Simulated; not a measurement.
```xyz
14

C     0.8140   -1.9814   -0.7874
Si    0.8268   -0.5395    0.4683
C    -0.5311    0.6290    0.2206
N    -1.1461    0.9609   -0.9559
C    -0.9813    1.5006    1.3579
F    -1.0402    2.8574    0.9594
H     0.8287   -1.6014   -1.8241
H     1.7176   -2.6012   -0.6632
H    -0.0680   -2.6328   -0.6679
H    -2.0087    1.2166    1.6609
H     0.7118   -1.0271    1.8915
H    -1.4121    1.9413   -1.0731
H    -0.8563    0.4919   -1.8115
H    -0.3100    1.4156    2.2278
```

The calculation used an electronic-structure code, RKS PBE-D4/6-31G*.

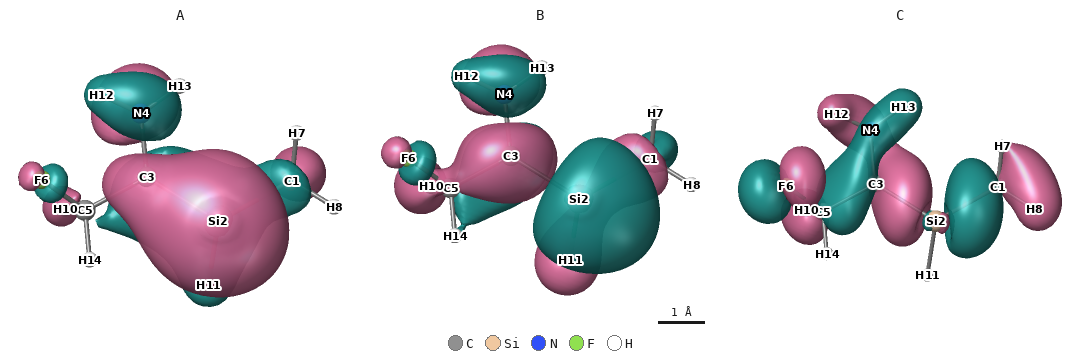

C$_{3}$H$_{8}$FNSi. Three frontier orbitals at ±0.08 Å⁻³ᐟ² (teal and pink are the two phases), in no order.

Q: Order the three orbitals by energy and name them.

A: C is the HOMO−1 (−7.07 eV). Its weight (Hirshfeld) is mainly on F6 (about 20 %), C3 (about 20 %), C1 (about 15 %), Si2 (about 15 %), C5 (about 10 %) and N4 (about 10 %). A is the HOMO (−4.19 eV). It lies mainly on Si2 (about 50 %), C3 (about 20 %) and N4 (about 15 %). B is the LUMO (−1.79 eV). By Hirshfeld shares it lies mainly on Si2 (about 35 %), C3 (about 30 %) and N4 (about 15 %).

Q: What is the HOMO–LUMO gap?

A: 2.40 eV between the orbital energies.

Cost: the PBE-D4/6-31G* relaxation behind this (14 atoms in its input) took 69 s of wall time on 2 threads of Arm Neoverse V1, with a peak memory of 0.16 GiB. Launch command: `dft run input.yaml --threads 2 --pin off --max-ram 3072MiB --backend cpu --events-out ev --progress --plain --runs-dir out`. The host was shared with other jobs. The program was a development build.
